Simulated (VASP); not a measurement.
## SiH2Cl2: single-point calculation

System: SiH2Cl2 (5 atoms in the cell).
Method: Kohn-Sham DFT of a periodic cell, TPSS with TS, VASP PAW PBE potentials, soft, no spin polarisation (VASP 6.6.1).

The run did not end well.

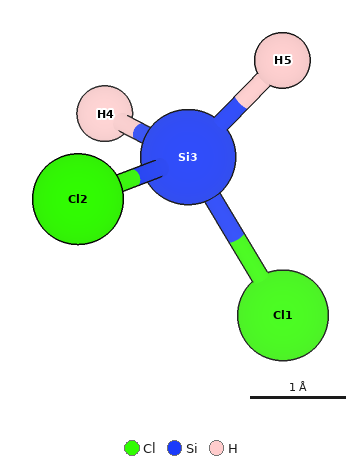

The input geometry (ball-and-stick view of the molecule without its box, seen at a tilt; atoms are numbered from 1 in the order of the input). Bond lengths as drawn: Cl–Si 2.04 Å and H–Si 1.48 Å.

**INCAR**
```
  ALGO = Normal
  EDIFF = 1E-6
  ENCUT = 400
  ISIF = 2
  ISMEAR = 0
  IVDW = 2
  LASPH = T
  LCHARG = F
  LMIXTAU = T
  LREAL = F
  LWAVE = F
  METAGGA = TPSS
  NBANDS = 18
  NELM = 100
  PREC = Accurate
  SIGMA = 0.01
```

**KPOINTS**
```
k-points
0
Gamma
  1 1 1
```

**POSCAR**
```
SiH2Cl2
1.0
   12.0000000000      0.0000000000      0.0000000000
    0.0000000000     12.0000000000      0.0000000000
    0.0000000000      0.0000000000     12.0000000000
Cl Si H
2 1 2
Direct
    0.3997250000      0.4758583300      0.6250541700
    0.4194666700      0.6083750000      0.3806125000
    0.4974666700      0.5026666700      0.4885375000
    0.5154000000      0.3951250000      0.4316791700
    0.6024416700      0.5550250000      0.5253958300
```

Run as:
```bash
cat potpaw_PBE.64/Cl/POTCAR potpaw_PBE.64/Si/POTCAR potpaw_PBE.64/H_s/POTCAR > POTCAR
mpirun -np 1 vasp_gam > vasp.out
```

**OSZICAR**
```
N       E                     dE             d eps       ncg     rms          rms(c)
DAV:   1     0.196953821700E+03    0.19695E+03   -0.41026E+03    36   0.537E+02
DAV:   2     0.405015374044E+02   -0.15645E+03   -0.13871E+03    56   0.101E+02
DAV:   3    -0.283762515478E+02   -0.68878E+02   -0.68464E+02    36   0.933E+01
DAV:   4    -0.340066026782E+02   -0.56304E+01   -0.56106E+01    56   0.377E+01
DAV:   5    -0.340831131495E+02   -0.76510E-01   -0.76487E-01    48   0.487E+00    0.127E+01
DAV:   6    -0.359328612688E+02   -0.18497E+01   -0.49511E+00    40   0.199E+01    0.654E+00
DAV:   7    -0.352352156447E+02    0.69765E+00   -0.11615E+00    40   0.909E+00    0.189E+00
DAV:   8    -0.527756202710E+05   -0.52740E+05   -0.52319E+05    72   0.582E+00    0.727E+01
DAV:   9    -0.257433505673E+02    0.52750E+05   -0.90209E+03    52   0.333E+02    0.216E+01
DAV:  10    -0.345684286869E+02   -0.88251E+01   -0.56546E+01    36   0.159E+01    0.350E+00
[... 80 further cycles ...]
DAV:  91    -0.352049111520E+02   -0.22127E-02   -0.40067E-03    56   0.441E-01    0.553E-01
DAV:  92    -0.352062226011E+02   -0.13114E-02   -0.76322E-04    56   0.240E-01    0.497E-01
DAV:  93    -0.352073600077E+02   -0.11374E-02   -0.15574E-03    48   0.359E-01    0.449E-01
DAV:  94    -0.352073786455E+02   -0.18638E-04   -0.45594E-04    40   0.200E-01    0.402E-01
DAV:  95    -0.352074555838E+02   -0.76938E-04   -0.30348E-04    48   0.141E-01    0.369E-01
DAV:  96    -0.352080353838E+02   -0.57980E-03   -0.23319E-04    38   0.128E-01    0.353E-01
DAV:  97    -0.352083137250E+02   -0.27834E-03   -0.32932E-04    36   0.153E-01    0.318E-01
DAV:  98    -0.352084893390E+02   -0.17561E-03   -0.24231E-04    56   0.135E-01    0.293E-01
DAV:  99    -0.352085469473E+02   -0.57608E-04   -0.59714E-05    44   0.695E-02    0.283E-01
DAV: 100    -0.352087371812E+02   -0.19023E-03   -0.36239E-05    38   0.568E-02
   1 F= -.35266138E+02 E0= -.35266138E+02  d E =-.138917E-37
```

**Parts of OUTCAR**
```
EDIFF = 1E-6
   ENCUT = 400
   ISIF = 2
   ISMEAR = 0
   IVDW = 2
   LASPH = T
   LREAL = F
   METAGGA = TPSS
   NELM = 100
   PREC = Accurate
  IVDW =   2
  VDW_C6AU =     94.600   305.000     6.500 au
  VDW_ALPHA =   15.000  37.000   4.500 au
  VDW_R0AU =    3.704   4.195   3.099 au
  VDW_RADIUS =    50.000 A
  VDW_IDAMPF =  0
  VDW_S6 =     1.000
  VDW_SR =     0.860
  VDW_D =    20.000

 ion  position               nearest neighbor table
   1  0.400  0.476  0.625-   3 2.04
   2  0.419  0.608  0.381-   3 2.04
   3  0.497  0.503  0.489-   5 1.48   4 1.48   2 2.04   1 2.04
   4  0.515  0.395  0.432-   3 1.48
   5  0.602  0.555  0.525-   3 1.48

  LATTYP: Found a simple cubic cell.
 ALAT       =    12.0000000000

  Lattice vectors:

 A1 = (  12.0000000000,   0.0000000000,   0.0000000000)
 A2 = (   0.0000000000,  12.0000000000,   0.0000000000)
 A3 = (   0.0000000000,   0.0000000000,  12.0000000000)

Analysis of symmetry for initial positions (statically):
=====================================================================
 Subroutine PRICEL returns:
 Original cell was already a primitive cell.

 Routine SETGRP: Setting up the symmetry group for a
 simple cubic supercell.

 Subroutine GETGRP returns: Found  1 space group operations
 (whereof  1 operations were pure point group operations)
 out of a pool of 48 trial point group operations.

The static configuration has the point symmetry C_1 .

Analysis of symmetry for dynamics (positions and initial velocities):
=====================================================================
 Subroutine PRICEL returns:
 Original cell was already a primitive cell.

 Routine SETGRP: Setting up the symmetry group for a
 simple cubic supercell.

 Subroutine GETGRP returns: Found  1 space group operations
 (whereof  1 operations were pure point group operations)
 out of a pool of 48 trial point group operations.

The dynamic configuration has the point symmetry C_1 .

 Subroutine INISYM returns: Found  1 space group operations
 (whereof  1 operations are pure point group operations),
 and found     1 'primitive' translations

----------------------------------------------------------------------------------------

                                     Primitive cell

  volume of cell :    1728.0000

  direct lattice vectors                    reciprocal lattice vectors
    12.000000000  0.000000000  0.000000000     0.083333333  0.000000000  0.000000000
     0.000000000 12.000000000  0.000000000     0.000000000  0.083333333  0.000000000
     0.000000000  0.000000000 12.000000000     0.000000000  0.000000000  0.083333333

  length of vectors
    12.000000000 12.000000000 12.000000000     0.083333333  0.083333333  0.083333333

  position of ions in fractional coordinates (direct lattice)
     0.399725000  0.475858330  0.625054170
     0.419466670  0.608375000  0.380612500
     0.497466670  0.502666670  0.488537500
     0.515400000  0.395125000  0.431679170
     0.602441670  0.555025000  0.525395830

  ion indices of the primitive-cell ions
   primitive index   ion index
                 1           1
                 2           2
                 3           3
                 4           4
                 5           5

----------------------------------------------------------------------------------------

 KPOINTS: k-points

Automatic generation of k-mesh.
 Grid dimensions read from file:
 generate k-points for:    1    1    1

 Generating k-lattice:

  Cartesian coordinates                     Fractional coordinates (reciprocal lattice)
     0.083333333  0.000000000  0.000000000     1.000000000  0.000000000  0.000000000
     0.000000000  0.083333333  0.000000000     0.000000000  1.000000000  0.000000000
     0.000000000  0.000000000  0.083333333     0.000000000  0.000000000  1.000000000

  Length of vectors
     0.083333333  0.083333333  0.083333333

  Shift w.r.t. Gamma in fractional coordinates (k-lattice)
     0.000000000  0.000000000  0.000000000

 Subroutine IBZKPT returns following result:
 ===========================================

 Found      1 irreducible k-points:

 Following reciprocal coordinates:
            Coordinates               Weight
  0.000000  0.000000  0.000000      1.000000
   k-points           NKPTS =      1   k-points in BZ     NKDIM =      1   number of bands    NBANDS=     18
   number of dos      NEDOS =    301   number of ions     NIONS =      5
   total plane-waves  NPLWV = 512000
   dimension x,y,z NGX =    80 NGY =   80 NGZ =   80
   dimension x,y,z NGXF=   160 NGYF=  160 NGZF=  160
   ions per type =               2   1   2
   NGX,Y,Z   is equivalent  to a cutoff of  11.08, 11.08, 11.08 a.u.
   NGXF,Y,Z  is equivalent  to a cutoff of  22.17, 22.17, 22.17 a.u.
 SYSTEM =  unknown system
   PREC   = accura    normal or accurate (medium, high low for compatibility)
   ISTART =      0    job   : 0-new  1-cont  2-samecut
   ICHARG =      2    charge: 1-file 2-atom 10-const
   ISPIN  =      1    spin polarized calculation?
   LNONCOLLINEAR =      F non collinear calculations
   LSORBIT =      F    spin-orbit coupling
   LASPH  =      T    aspherical Exc in radial PAW
   ENCUT  =  400.0 eV  29.40 Ry    5.42 a.u.  19.57 19.57 19.57*2*pi/ulx,y,z
   NELM   =    100;   NELMIN=  2; NELMDL= -5     # of ELM steps
   EDIFF  = 0.1E-05   stopping-criterion for ELM
   LREAL  =      F    real-space projection
   EDIFFG = 0.1E-04   stopping-criterion for IOM
   NSW    =      0    number of steps for IOM
   IBRION =     -1    ionic relax: 0-MD 1-quasi-New 2-CG
   NFREE  =      0    steps in history (QN), initial steepest desc. (CG)
   ISIF   =      2    stress and relaxation
   ISYM   =      2    0-nonsym 1-usesym 2-fastsym
   POTIM  = 0.5000    time-step for ionic-motion
   TEBEG  =    0.0;   TEEND  =   0.0 temperature during run
   PSTRESS=    0.0 pullay stress
   NELECT =      20.0000    total number of electrons
   NUPDOWN=      -1.0000    fix difference up-down
   EMIN   =  10.00;   EMAX   =-10.00  energy-range for DOS
   EFERMI =   0.00;   METHOD = LEGACY
   ISMEAR =     0;   SIGMA  =   0.01  broadening in eV -4-tet -1-fermi 0-gaus
   EFERMI_NEDOS =   21; number of points for ismear=-14 and -15
   IALGO  =     38    algorithm
   IMIX   =      4    mixing-type and parameters
     AMIX     =   0.40;   BMIX     =  1.00
     AMIX_MAG =   1.60;   BMIX_MAG =  1.00
  volume/ion in A,a.u.               =     345.60      2332.22
  Fermi-wavevector in a.u.,A,eV,Ry     =   0.370314  0.699792  1.865801  0.137133
  Thomas-Fermi vector in A             =   1.297595
   LORBIT       =      0    0 simple, 1 ext, 2 COOP (PROOUT), +10 PAW based schemes
   METAGGA = TPSS    functional components
   LHFCALC =     F    Hartree Fock is set to
   AEXX    =    0.0000 exact exchange contribution
   IVDW    =     2    specifies the selected vdW correction
   LEPSILON=     F    determine dielectric tensor
   LRPA    =     F    only Hartree local field effects (RPA)
 non-spin polarized calculation
 Gauss-broadening in eV      SIGMA  =   0.01
  energy-cutoff  :      400.00
  volume of cell :     1728.00
 maximum number of plane-waves:     15720
 NGX is ok and might be reduce to    80
   NGX = 39   NGY = 39   NGZ = 39

 number of electron      20.0000006 magnetization

 Free energy of the ion-electron system (eV)
  ---------------------------------------------------
  ext. energy  EPLUGINS =         0.00000000
  ---------------------------------------------------
  free energy    TOTEN  =       -35.20873718 eV

  energy without entropy =      -35.20873718  energy(sigma->0) =      -35.20873718

 E-fermi :  -7.5301     XC(G=0):  -0.9822     alpha+bet : -0.3889

 val. band max:       -7.6206306763   @ k =   0.0000   0.0000   0.0000
 cond. band min:      -0.6081587756   @ k =   0.0000   0.0000   0.0000
 fundamental gap:      7.0124719007
 Fermi energy:        -7.5300812466

 k-point     1 :       0.0000    0.0000    0.0000
  band No.  band energies     occupation
      1     -21.4817      2.00000
      2     -20.8910      2.00000
      3     -13.5899      2.00000
      4     -10.1429      2.00000
      5     -10.0008      2.00000
      6      -9.9437      2.00000
      7      -8.2701      2.00000
      8      -8.1306      2.00000
      9      -7.8709      2.00000
     10      -7.6206      2.00000
     11      -0.6082      0.00000
     12      -0.4345      0.00000
     13      -0.3015      0.00000
     14       0.3603      0.00000
     15       0.6004      0.00000
     16       0.8513      0.00000
     17       0.8746      0.00000
     18       0.9515      0.00000

------------------------ aborting loop EDIFF was not reached (unconverged)  ----------------------------

  Hirshfeld charges:
            ion         q(e)
   ------------------------------
      1     Cl      -0.10548682
      2     Cl      -0.10562814
      3     Si       0.34849179
      4     H       -0.06859223
      5     H       -0.06878459

  Tkatchenko/Scheffler method for vdW energy calculation

  Number of pair interactions contributing to vdW energy:    4488

  Edisp (eV):   -0.05740

  FORCE on cell =-STRESS in cart. coord.  units (eV):
  Direction    XX          YY          ZZ          XY          YZ          ZX
  --------------------------------------------------------------------------------------
  -------------------------------------------------------------------------------------
  Total       0.60438     0.54693     0.74810    -0.06941    -0.14704    -0.04974
  in kB       0.56037     0.50710     0.69363    -0.06436    -0.13633    -0.04612
  external pressure =        0.59 kB  Pullay stress =        0.00 kB

 VOLUME and BASIS-vectors are now :
 -----------------------------------------------------------------------------
  energy-cutoff  :      400.00
  volume of cell :     1728.00
      direct lattice vectors                 reciprocal lattice vectors
    12.000000000  0.000000000  0.000000000     0.083333333  0.000000000  0.000000000
     0.000000000 12.000000000  0.000000000     0.000000000  0.083333333  0.000000000
     0.000000000  0.000000000 12.000000000     0.000000000  0.000000000  0.083333333

 POSITION                                       TOTAL-FORCE (eV/Angst)
 -----------------------------------------------------------------------------------
      4.79670      5.71030      7.50065        -0.088971     -0.030134      0.142283
      5.03360      7.30050      4.56735        -0.077581      0.104363     -0.117076
      5.96960      6.03200      5.86245         0.097769     -0.049341     -0.013851
      6.18480      4.74150      5.18015         0.019129     -0.040080     -0.020720
      7.22930      6.66030      6.30475         0.049654      0.015192      0.009364
 -----------------------------------------------------------------------------------
    total drift:                               -0.003158     -0.002493     -0.013433

  FREE ENERGIE OF THE ION-ELECTRON SYSTEM (eV)
  ---------------------------------------------------
  free  energy   TOTEN  =       -35.2661379330 eV

  energy  without entropy=      -35.2661379330  energy(sigma->0) =      -35.26613793
```

**CONTCAR**
```
SiH2Cl2
   1.00000000000000
    12.0000000000000000    0.0000000000000000    0.0000000000000000
     0.0000000000000000   12.0000000000000000    0.0000000000000000
     0.0000000000000000    0.0000000000000000   12.0000000000000000
  Cl              Si              H
     2     1     2
Direct
     0.3997249999999966    0.4758583300000012    0.6250541699999985
     0.4194666699999985    0.6083750000000023    0.3806124999999980
     0.4974666700000014    0.5026666699999964    0.4885374999999996
     0.5153999999999996    0.3951250000000002    0.4316791700000024
     0.6024416699999975    0.5550250000000005    0.5253958300000008

  0.00000000E+00  0.00000000E+00  0.00000000E+00
  0.00000000E+00  0.00000000E+00  0.00000000E+00
  0.00000000E+00  0.00000000E+00  0.00000000E+00
  0.00000000E+00  0.00000000E+00  0.00000000E+00
  0.00000000E+00  0.00000000E+00  0.00000000E+00
```

**Outcome**

| quantity | value |
| --- | --- |
| outcome | not converged |
| electrons treated | 20 |
| free energy | −35.2661 eV |
| dispersion energy | −0.0574 eV |
| Fermi energy | −7.530 eV |
| gap on the k-point mesh | 7.01 eV |
| largest force (length of the vector) | 0.175 eV/Å |
| hardware | 1 thread of Intel Xeon (Granite Rapids), 64 GiB of memory available, shared host |
| wall time | 13 min |
| peak memory | 1.1 GiB |

**Diagnosis**

The run did not converge. Its last values are not results.
